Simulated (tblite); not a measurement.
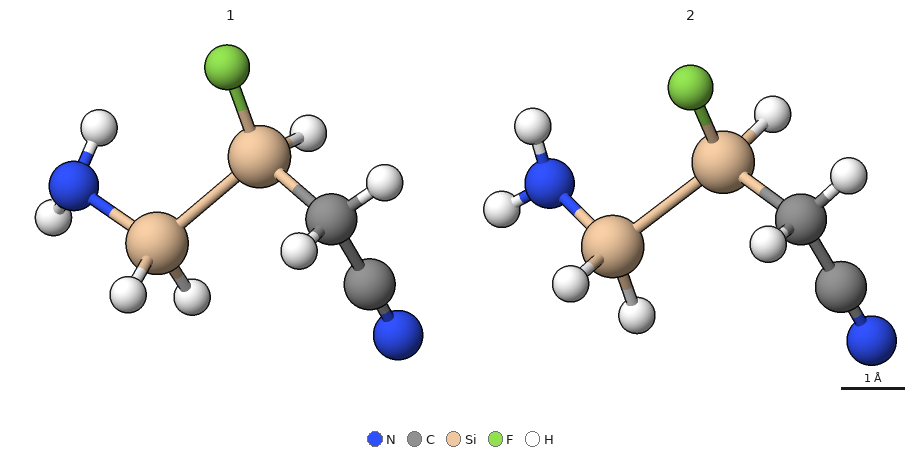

Two geometries of C2H7FN2Si2, drawn at one scale. One is the start of a relaxation, the other its converged end. The picture is a ball-and-stick view, seen at a tilt.

Method: GFN2-xTB geometry optimisation, gas phase in tblite 0.8.0. 

**Which geometry has the lower energy?**

Structure 2 is the relaxed one. After 77 geometry steps the energy has fallen by 15.3 kcal/mol. The atom that moves furthest after the best rigid fit is an H atom (0.50 Å). Largest moves by element: H 0.50 Å, N 0.44 Å, F 0.36 Å, C 0.24 Å, Si 0.19 Å. Near-neighbour distances that change, for instance: Si–Si 2.223 → 2.303 Å, C–C 1.499 → 1.425 Å, N–Si 1.791 → 1.721 Å, C–Si 1.858 → 1.924 Å. Among the angles between lasting bonds that change: Si–Si–H 109.2° → 122.9°, C–Si–F 114.4° → 101.1°, Si–N–H 107.0° → 120.0°. Cost: 0.89 s on 1 thread of Arm Neoverse N1, on a shared host.
